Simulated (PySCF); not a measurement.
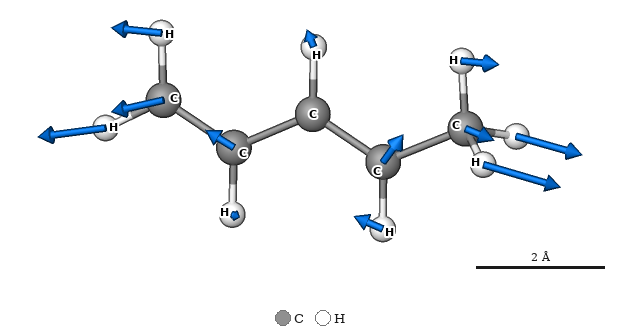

A relaxation of C5H8. The starting structure is drawn; blue arrows show the displacements, 30 times their true length. The two geometries are superimposed by the best rigid fit.

A ball-and-stick model, seen at a tilt.

The start comes from MMFF94s.

Theory: PySCF 2.14.0, density-fitted response routines, PBE0-D3(BJ)/def2-SVP geometry optimisation, gas phase. 

> Atoms of which element are displaced furthest, and by how much?

Hydrogen: up to 0.042 Å, against 0.030 Å for carbon.

> What did the optimiser do to the structure, and how much energy did it gain?

The atom that moves furthest after the best rigid fit is an H atom (0.042 Å). By element the largest moves are H 0.042 Å, C 0.030 Å. Near-neighbour distances that change, for instance: C–H 1.085 → 1.095 Å, C–C 1.443 → 1.452 Å, C–C 1.494 → 1.489 Å. Bond angles that change, for instance: C–C–H 120.3° → 118.0°, H–C–H 108.3° → 106.2°. The energy falls by 0.030 eV in 5 geometry steps. Largest force component: 0.54 eV/Å at the start, 0.013 eV/Å at the end. The run took about 30 core-seconds on a shared host.
